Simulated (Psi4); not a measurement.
## Run report: BBr$_{2}$Cl, excited-state calculation

BBr$_{2}$Cl, SMILES ClB(Br)Br, computed with TDHF/def2-SVPD, RHF (Psi4 1.11).

The geometry comes from this level: PBE0-D4/def2-TZVP.

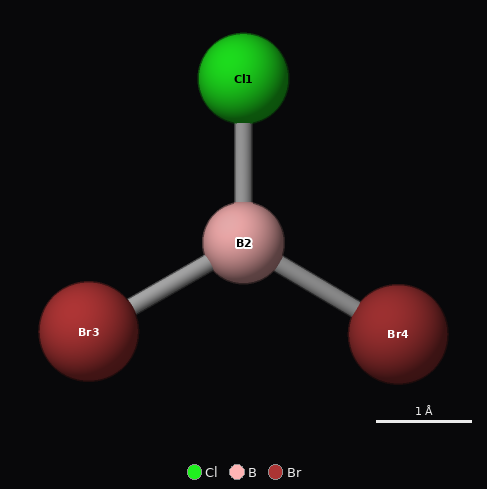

**Figure 1.** The structure as given in the input (ball-and-stick view, seen on its broad side; atoms are numbered from 1 in the order of the input). Bond lengths as drawn: B–Br 1.90 Å and B–Cl 1.73 Å.

## Input (calc.inp)
```python
memory 1600 MB

molecule mol {
  0 1
  Cl    -0.203300    -1.644940     0.633550
  B     -0.004820    -0.039040     0.015030
  Br     1.283490     1.123730     0.785650
  Br    -1.075360     0.560270    -1.434250
  units angstrom
  symmetry c1
}

set {
  basis    def2-SVPD
  puream   true
  scf_type pk
  save_jk  true
}

from psi4.driver.procrouting.response.scf_response import tdscf_excitations
E, wfn = energy("scf", return_wfn=True)
states = tdscf_excitations(wfn, states=4, tda=False)
print_variables()
```

Run as:
```bash
psi4 calc.inp calc.out -n 1
```

## Output
```
Psi4 1.11 release

   => Loading Basis Set <=

    Name: DEF2-SVPD
    Role: ORBITAL
    Keyword: BASIS

         ---------------------------------------------------------
                                   SCF
                              RHF Reference
                        1 Threads,   1525 MiB Core
         ---------------------------------------------------------

  ==> Geometry <==

    Molecular point group: c1
    Full point group: C1

    Geometry (in Angstrom), charge = 0, multiplicity = 1:

       Center              X                  Y                   Z               Mass
    ------------   -----------------  -----------------  -----------------  -----------------
         CL          -0.248748316274    -2.012661090336     0.775180748027    34.968852682000
         B           -0.050268316274    -0.406761090336     0.156660748027    11.009305360000
         BR           1.238041683726     0.756008909664     0.927280748027    78.918337600000
         BR          -1.120808316274     0.192548909664    -1.292619251973    78.918337600000

  Running in c1 symmetry.

  Rotational constants: A =      0.08094  B =      0.03952  C =      0.02656 [cm^-1]
  Rotational constants: A =   2426.66049  B =   1184.83802  C =    796.12371 [MHz]
  Nuclear repulsion =  520.816737110010990

  Charge       = 0
  Multiplicity = 1
  Electrons    = 92
  Nalpha       = 46
  Nbeta        = 46

  ==> Algorithm <==

  SCF Algorithm Type is PK.
  DIIS enabled.
  MOM disabled.
  Fractional occupation disabled.
  Guess Type is SAD.
  Energy threshold   = 1.00e-06
  Density threshold  = 1.00e-06
  Integral threshold = 1.00e-12

  ==> Primary Basis <==

  Basis Set: DEF2-SVPD
    Blend: DEF2-SVPD
    Number of shells: 49
    Number of basis functions: 129
    Number of Cartesian functions: 141
    Spherical Harmonics?: true
    Max angular momentum: 2

  ==> Integral Setup <==

  Using in-core PK algorithm.
   Calculation information:
      Number of atoms:                   4
      Number of AO shells:              49
      Number of primitives:            101
      Number of atomic orbitals:       141
      Number of basis functions:       129

      Integral cutoff                 1.00e-12
      Number of threads:                 1

  Performing in-core PK
  Using 70316610 doubles for integral storage.
  We computed 627292 shell quartets total.
  Whereas there are 750925 unique shell quartets.

  ==> DiskJK: Disk-Based J/K Matrices <==

    J tasked:                  Yes
    K tasked:                  Yes
    wK tasked:                  No
    Memory [MiB]:             1144
    Schwarz Cutoff:          1E-12

  Minimum eigenvalue in the overlap matrix is 5.1895345133E-04.
  Reciprocal condition number of the overlap matrix is 7.3211958467E-05.
    Using symmetric orthogonalization.

  ==> Pre-Iterations <==

  SCF Guess: Superposition of Atomic Densities via on-the-fly atomic UHF (no occupation information).

   -------------------------
    Irrep   Nso     Nmo
   -------------------------
     A        129     129
   -------------------------
    Total     129     129
   -------------------------

  ==> Iterations <==

                        Total Energy        Delta E     RMS |[F,P]|

   @RHF iter SAD: -5624.94630324532409   -5.62495e+03   0.00000e+00
   @RHF iter   1: -5627.94230780180715   -2.99600e+00   1.18343e-02 DIIS/ADIIS
   @RHF iter   2: -5628.22493630806821   -2.82629e-01   6.48743e-03 DIIS/ADIIS
   @RHF iter   3: -5628.34322521914874   -1.18289e-01   4.38749e-04 DIIS/ADIIS
   @RHF iter   4: -5628.34521344604218   -1.98823e-03   1.38423e-04 DIIS/ADIIS
   @RHF iter   5: -5628.34560674217482   -3.93296e-04   3.89705e-05 DIIS
   @RHF iter   6: -5628.34565183690574   -4.50947e-05   9.13810e-06 DIIS
   @RHF iter   7: -5628.34565407478112   -2.23788e-06   2.27483e-06 DIIS
   @RHF iter   8: -5628.34565421804564   -1.43265e-07   5.75839e-07 DIIS
  Energy and wave function converged.

  ==> Post-Iterations <==

    Orbital Energies [Eh]
    ---------------------

    Doubly Occupied:

       1A   -490.002174     2A   -490.002162     3A   -104.836332
       4A    -65.169393     5A    -65.169390     6A    -58.541195
       7A    -58.541177     8A    -58.540420     9A    -58.540407
      10A    -58.540118    11A    -58.540098    12A    -10.597835
      13A     -9.860238    14A     -9.860233    15A     -8.072582
      16A     -8.070154    17A     -8.069637    18A     -7.781493
      19A     -7.475277    20A     -7.475273    21A     -7.469657
      22A     -7.469655    23A     -7.468228    24A     -7.468226
      25A     -3.217604    26A     -3.217592    27A     -3.215294
      28A     -3.215285    29A     -3.213646    30A     -3.213634
      31A     -3.207821    32A     -3.207813    33A     -3.207732
      34A     -3.207724    35A     -1.157435    36A     -1.064163
      37A     -1.034605    38A     -0.686499    39A     -0.589243
      40A     -0.580905    41A     -0.535864    42A     -0.474155
      43A     -0.461367    44A     -0.454677    45A     -0.437980
      46A     -0.420653

    Virtual:

      47A      0.050532    48A      0.055291    49A      0.076370
      50A      0.084850    51A      0.103969    52A      0.107357
      53A      0.110847    54A      0.118388    55A      0.120411
      56A      0.140556    57A      0.164699    58A      0.173833
      59A      0.205857    60A      0.209624    61A      0.222188
      62A      0.230626    63A      0.232184    64A      0.241504
      65A      0.252998    66A      0.298003    67A      0.304305
      68A      0.323414    69A      0.346017    70A      0.347216
      71A      0.358611    72A      0.361651    73A      0.366663
      74A      0.387260    75A      0.411328    76A      0.419122
      77A      0.424490    78A      0.441625    79A      0.443901
      80A      0.448304    81A      0.451256    82A      0.500212
      83A      0.525278    84A      0.549702    85A      0.622364
      86A      0.635112    87A      0.730159    88A      0.844144
      89A      0.879801    90A      0.884272    91A      0.897613
      92A      0.918299    93A      0.918564    94A      0.919581
      95A      0.921887    96A      0.939759    97A      0.969520
      98A      1.026316    99A      1.068178   100A      1.090356
     101A      1.118621   102A      1.133822   103A      1.150728
     104A      1.153656   105A      1.221579   106A      1.240576
     107A      1.246471   108A      1.246523   109A      1.263618
     110A      1.373816   111A      1.440890   112A      1.452413
     113A      1.496401   114A      1.550817   115A      1.553474
     116A      1.699741   117A      1.831585   118A      1.860316
     119A      1.936334   120A      4.013062   121A      4.016667
     122A      4.018717   123A      4.023802   124A      4.048043
     125A      4.064417   126A      4.070414   127A      4.134639
     128A      4.197790   129A      4.264421

    Final Occupation by Irrep:
              A
    DOCC [    46 ]
    NA   [    46 ]
    NB   [    46 ]

  @RHF Final Energy: -5628.34565421804564

   => Energetics <=

    Nuclear Repulsion Energy =            520.8167371100109904
    One-Electron Energy =               -8871.1592389469042246
    Two-Electron Energy =                2721.9968476188469140
    Total Energy =                      -5628.3456542180456381

Computation Completed

Properties will be evaluated at   0.000000,   0.000000,   0.000000 [a0]

Properties computed using the SCF density matrix

 Multipole Moments:

 ------------------------------------------------------------------------------------
     Multipole            Electronic (a.u.)      Nuclear  (a.u.)        Total (a.u.)
 ------------------------------------------------------------------------------------

 L = 1.  Multiply by 2.5417464519 to convert [e a0] to [Debye]
 Dipole X            :          0.7113228           -0.7122285           -0.0009057
 Dipole Y            :          5.7553961           -5.7627582           -0.0073621
 Dipole Z            :         -2.2167019            2.2195378            0.0028359
 Magnitude           :                                                    0.0079412

 ------------------------------------------------------------------------------------

	total time  =          8 seconds =       0.13 minutes

******************************************************************************************
**********                               WARNING                                **********
**********       The names of excited state variables changed between 1.5       **********
**********     and 1.6. For a quick solution, remove the symmetry specifier     **********
**********   from the variable name. For full details, see 'Notes on Psivars'   **********
**********                        in the documentation.                         **********
******************************************************************************************

         ---------------------------------------------------------
                         TDSCF excitation energies
         ---------------------------------------------------------

  ==> Options <==

     Residual threshold  : 1.0000e-04
     Initial guess       : denominators
     Reference           : RHF
     Solver type         : RPA (Hamiltonian)

  ==> Requested Excitations <==

      4 singlet states with A symmetry

  ==> Seeking the lowest 4 singlet states with A symmetry

                        Generalized Hamiltonian Solver

  ==> Options <==

    Max number of iterations        = 60
    Eigenvector tolerance           = 1.0000e-04
    Max number of expansion vectors = 800

  => Iterations <=
                              Max[D[value]]     Max[|R|]   # vectors
  HamiltonianSolver iter   1:   2.96693e-01  2.23896e-01     16
  HamiltonianSolver iter   2:   1.98540e-02  9.34518e-02     24
  HamiltonianSolver iter   3:   2.14483e-03  5.73157e-02     32
  HamiltonianSolver iter   4:   4.08084e-04  1.59668e-02     40
  HamiltonianSolver iter   5:   4.88537e-05  6.65829e-03     48
  HamiltonianSolver iter   6:   1.40856e-05  4.01993e-03     56
  HamiltonianSolver iter   7:   4.23277e-06  2.67248e-03     64
  HamiltonianSolver iter   8:   1.29910e-06  1.33964e-03     70
  HamiltonianSolver iter   9:   2.46313e-07  7.82038e-04     76
  HamiltonianSolver iter  10:   3.34868e-08  3.06270e-04     80
  HamiltonianSolver iter  11:   3.40795e-09  9.55203e-05     82      Converged

******************************************************************************************
**********                               WARNING                                **********
**********  Length-gauge rotatory strengths are **NOT** gauge-origin invariant  **********
******************************************************************************************

                                    Excitation Energy         Total Energy        Oscillator Strength             Rotatory Strength
     #   Sym: GS->ES (Trans)        au              eV              au          au (length)    au (velocity)    au (length)    au (velocity)
    ---- -------------------- --------------- --------------- --------------- --------------- --------------- --------------- ---------------
     1        A->A (1 A)       0.24195         6.58388        -5628.10370      0.0000          0.0000          0.0000          0.0000
     2        A->A (1 A)       0.26771         7.28471        -5628.07795      0.0001          0.0001          0.0000         -0.0000
     3        A->A (1 A)       0.27168         7.39291        -5628.07397      0.0000          0.0000          0.0000          0.0000
     4        A->A (1 A)       0.27422         7.46183        -5628.07144      0.1679          0.1665          0.0000          0.0000

Contributing excitations and de-excitations
Only contributions with abs(coeff) > 1.00e-01 will be printed:

Excited State    1 (1 A):   0.24195 au   188.31 nm f = 0.0000
  Sums of squares: Xssq =  1.001416e+00; Yssq =  1.415701e-03; Xssq - Yssq =  1.000000e+00
     46a  ->  48a    -0.975349 (95.131%)
     46a  ->  52a    -0.153281 ( 2.350%)

Excited State    2 (1 A):   0.26771 au   170.20 nm f = 0.0001
  Sums of squares: Xssq =  1.001733e+00; Yssq =  1.733424e-03; Xssq - Yssq =  1.000000e+00
     44a  ->  48a    -0.968803 (93.858%)
     44a  ->  52a    -0.150011 ( 2.250%)

Excited State    3 (1 A):   0.27168 au   167.71 nm f = 0.0000
  Sums of squares: Xssq =  1.002680e+00; Yssq =  2.679864e-03; Xssq - Yssq =  1.000000e+00
     42a  ->  48a     0.965508 (93.221%)
     42a  ->  52a     0.154174 ( 2.377%)
     42a  ->  71a     0.102052 ( 1.041%)

Excited State    4 (1 A):   0.27422 au   166.16 nm f = 0.1679
  Sums of squares: Xssq =  1.003885e+00; Yssq =  3.884762e-03; Xssq - Yssq =  1.000000e+00
     45a  ->  48a     0.962693 (92.678%)

******************************************************************************************
**********                               WARNING                                **********
**********       The names of excited state variables changed between 1.5       **********
**********     and 1.6. For a quick solution, remove the symmetry specifier     **********
**********   from the variable name. For full details, see 'Notes on Psivars'   **********
**********                        in the documentation.                         **********
******************************************************************************************

  Variable Map:
  ----------------------------------------------------------------------------
  "CURRENT ENERGY"           =>   -5628.345654218046
  "CURRENT REFERENCE ENERGY" =>   -5628.345654218046
  "DD SOLVATION ENERGY"      =>       0.000000000000
  "HF KINETIC ENERGY"        =>    5627.811670132422
  "HF POTENTIAL ENERGY"      =>  -11256.157324350468
  "HF TOTAL ENERGY"          =>   -5628.345654218046
  "HF VIRIAL RATIO"          =>       2.000094883077
  "NUCLEAR REPULSION ENERGY" =>     520.816737110011
  "ONE-ELECTRON ENERGY"      =>   -8871.159238946904
  "PCM POLARIZATION ENERGY"  =>       0.000000000000
  "PE ENERGY"                =>       0.000000000000
  "SCF ITERATION ENERGY"     =>   -5628.345654218046
  "SCF ITERATIONS"           =>       8.000000000000
  "SCF TOTAL ENERGY"         =>   -5628.345654218046
  "TWO-ELECTRON ENERGY"      =>    2721.996847618847

  Array Variable Map:
  ----------------------------------------------------------------------------
  "CURRENT DIPOLE"           =>      -0.000905730104 ... 0.002835905822 1 by 3
  "SCF DIPOLE"               =>      -0.000905730104 ... 0.002835905822 1 by 3
  "SCF TOTAL ENERGIES"       =>   -5624.946303245324 ... -5628.345654218046 1 by 9

    Psi4 run time: 0:00:45.65
```

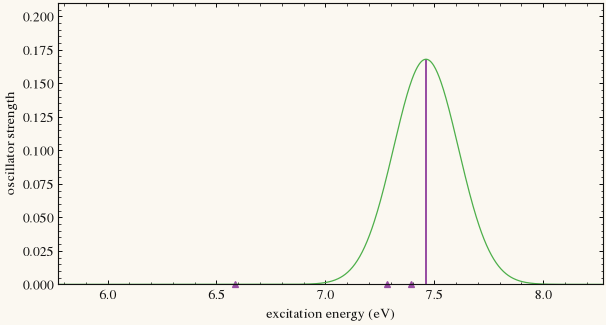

**Figure 2.** Computed excitations as sticks (degenerate states added up, dark ones marked on the axis), with a Gaussian envelope of 0.35 eV full width at half maximum, scaled to the tallest. Of the 4 states the lowest lies at 6.58 eV (f = 0.000); the strongest line is at 7.46 eV, or 166 nm (f = 0.168).

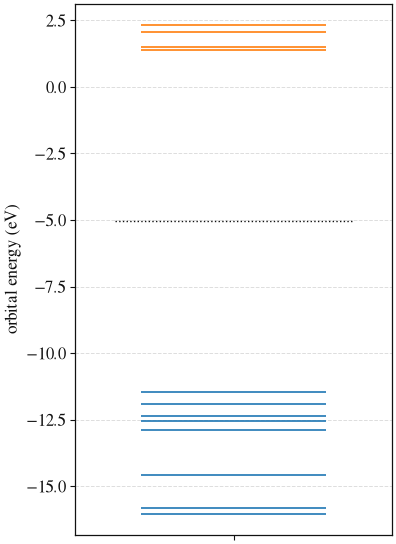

**Figure 3.** Orbital energies near the frontier; the dotted line parts filled from empty levels, and levels within 0.02 eV of each other stand side by side. Highest filled −11.45 eV, lowest empty 1.38 eV, 12.83 eV apart.

## Summary

| quantity | value |
| --- | --- |
| outcome | converged |
| total energy | −5628.345654 hartree |
| basis functions | 129 |
| HOMO | −11.45 eV |
| LUMO | 1.38 eV |
| dipole moment | 0.02 D |
| lowest excitation | 6.58 eV |
| hardware | 1 thread of Intel Xeon @ 2.70GHz, 189 GiB of memory available, shared host |
| wall time | 48 s |
| peak memory | 0.73 GiB |
